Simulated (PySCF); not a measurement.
## NMR shielding calculation of SiClF₄ (charge −1)

The run: NMR shielding calculation of SiClF₄, charge −1. Method and program: GIAO B3LYP/STO-3G NMR shielding, non-relativistic, IEF-PCM acetonitrile (PySCF 2.14.0).

Some settings of this run were made unusual or wrong on purpose. The geometry comes from this level: PBE0-D3(BJ)/def2-SVP. Figures and captions count atoms from 1; the log counts them from 0 in places.

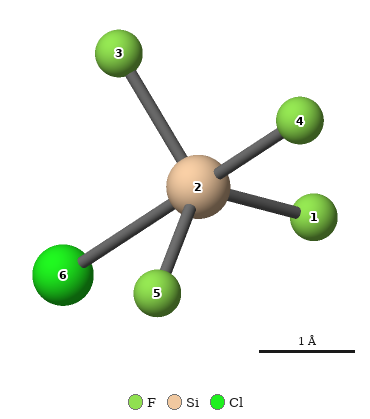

Fig. 1: The structure as given in the input (ball-and-stick view, seen at a tilt; atoms are numbered from 1 in the order of the input). Bond lengths as drawn: Cl–Si 2.22 Å and F–Si 1.64 to 1.67 Å.

### The input
```
{"job": {"kind": "nmr", "xc": "B3LYP", "basis": "STO-3G", "solvent": "acetonitrile", "pop": false}, "charge": -1, "multiplicity": 1}
F     -0.600181    -1.523852    -0.042288
Si     0.015699    -0.012153     0.099608
F      1.628510     0.228858    -0.064706
F      0.182363    -0.200427     1.749823
F     -0.991121     1.262556     0.318955
Cl    -0.205687     0.241322    -2.093879
```

The first line tells a small driver script what to run in PySCF; the rest is the geometry in Å.

Run on 1 CPU thread, shared host.

Launch command:
```bash
OMP_NUM_THREADS=1 python <driver script> task.json out
```

### Log
```
coarse grid: 7592 points
cycle   1  E = -1134.8704819305  dE =  2.598e-01  |g| = 7.218e-01  |ddm| = 2.967e+00
cycle   2  E = -1134.9569170435  dE = -8.644e-02  |g| = 5.940e-01  |ddm| = 2.224e+00
cycle   3  E = -1135.0864409808  dE = -1.295e-01  |g| = 1.664e-02  |ddm| = 1.037e+00
cycle   4  E = -1135.0865481076  dE = -1.071e-04  |g| = 9.476e-03  |ddm| = 6.086e-02
cycle   5  E = -1135.0865880086  dE = -3.990e-05  |g| = 8.427e-04  |ddm| = 2.028e-02
cycle   6  E = -1135.0865883656  dE = -3.570e-07  |g| = 4.561e-05  |ddm| = 2.092e-03
final grid: 70088 points
cycle   7  E = -1134.9835550030  dE = -1.562e-06  |g| = 9.994e-04  |ddm| = 6.060e-03
cycle   8  E = -1134.9835551721  dE = -1.691e-07  |g| = 7.527e-04  |ddm| = 2.931e-03
cycle   9  E = -1134.9835553793  dE = -2.073e-07  |g| = 3.475e-05  |ddm| = 1.291e-03
cycle  10  E = -1134.9835553799  dE = -5.455e-10  |g| = 1.283e-05  |ddm| = 1.046e-04
```

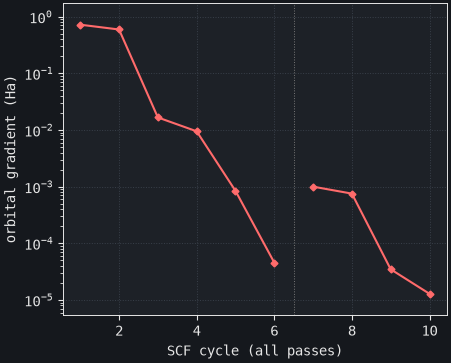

Fig. 2: Convergence of the self-consistent field: orbital gradient against the SCF cycle. The dotted line marks the change from a coarse to the final integration grid. The first 6 cycles use a coarse grid, the final grid takes over at cycle 7, and the field converges after 10 cycles in all.

```
converged SCF energy = -1134.9835553799

GIAO shielding tensors (ppm)
atom      isotropic    diamagn.    paramagn.     s11        s22        s33       span
  0 F      469.565     459.072      10.494    399.223    460.352    549.121    149.899
  1 Si     550.625     863.283    -312.659    501.750    574.899    575.225     73.475
  2 F      468.905     459.067       9.838    399.090    459.308    548.318    149.228
  3 F      489.551     460.546      29.005    401.834    533.318    533.501    131.667
  4 F      468.717     459.074       9.642    399.051    458.977    548.123    149.072
  5 Cl    1135.548    1133.090       2.459   1121.609   1142.338   1142.698     21.089
```

### What the run reported

```csv
quantity,value
outcome,converged
total energy,−1134.983555 hartree
HOMO,−1.96 eV
LUMO,7.67 eV
"isotropic shielding, F",468.7 to 489.6 ppm
"isotropic shielding, Si",550.6 ppm
"isotropic shielding, Cl",1135.5 ppm
wall time,2 s
peak memory,0.41 GiB
```

### Diagnosis

Some settings of this run were drawn to be unusual or wrong. It converged; results that depend on the unusual settings are not reference values.

Hardware: one thread of Arm Neoverse V1. The machine was shared with other jobs.
